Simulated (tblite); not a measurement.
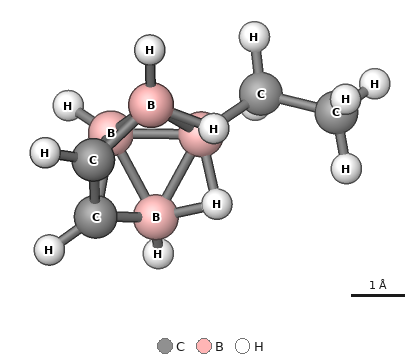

*The structure (ball-and-stick view, seen at a tilt).*

Bond lengths as drawn: B–B 1.72 to 1.83 Å, B–C 1.51 to 1.77 Å, B–H 1.17 to 1.36 Å, C–C 1.42 to 1.53 Å and C–H 1.08 to 1.09 Å.

**C$_{4}$H$_{12}$B$_{4}$: nudged elastic band**

C$_{4}$H$_{12}$B$_{4}$ (nido-2,3-C2B4H8 (Et for H, site b on B)), computed with GFN2-xTB climbing-image nudged elastic band, gas phase (tblite 0.8.0).

**Input**
```
{"job": {"xc": "GFN2-xTB", "basis": "xTB", "kind": "neb"}, "charge": 0, "multiplicity": 1}
C     -1.200226    -2.076292    -0.315602
B     -1.472409    -0.759316     0.381436
B      0.957517    -0.997899    -0.989068
B      0.076399     0.172217     0.103955
B      0.191913    -1.467917     0.595283
C      0.032974    -2.197686    -1.010438
H     -1.771558    -2.981523    -0.143571
H     -2.327198    -0.588002     1.164274
H      2.080955    -1.020613    -1.320977
C      0.594141     1.533037     0.783370
C      0.224813     2.800033     0.001254
H      1.681055     1.511628     0.896303
H      0.190296     1.631434     1.794180
H      0.597698     3.692270     0.501886
H      0.651979     2.775417    -1.000604
H     -0.856310     2.895772    -0.091921
H      0.642918    -2.056808     1.497076
H      0.334659    -3.188830    -1.330101
H     -1.223302     0.295264    -0.291454
H      0.415359     0.134506    -1.216777
```

The first line tells a small driver script what to run in tblite; the rest is the geometry in Å.

Machine: 1 CPU thread, shared host.

Command:
```bash
OMP_NUM_THREADS=1 python <driver script> task.json out
```

**What the program printed**
```
image   E - E0 / eV
  0       0.0000
  1       0.3208
  2       0.5911
  3       0.8832
  4       0.5769
  5       0.3258
  6      -0.0001
```

**Results in brief**

- outcome: converged
- forward barrier: 0.883 eV
- wall time: 2.9 s
- peak memory: 0.18 GiB

Hardware used: one thread of Arm Neoverse V1. The machine was shared with other jobs.
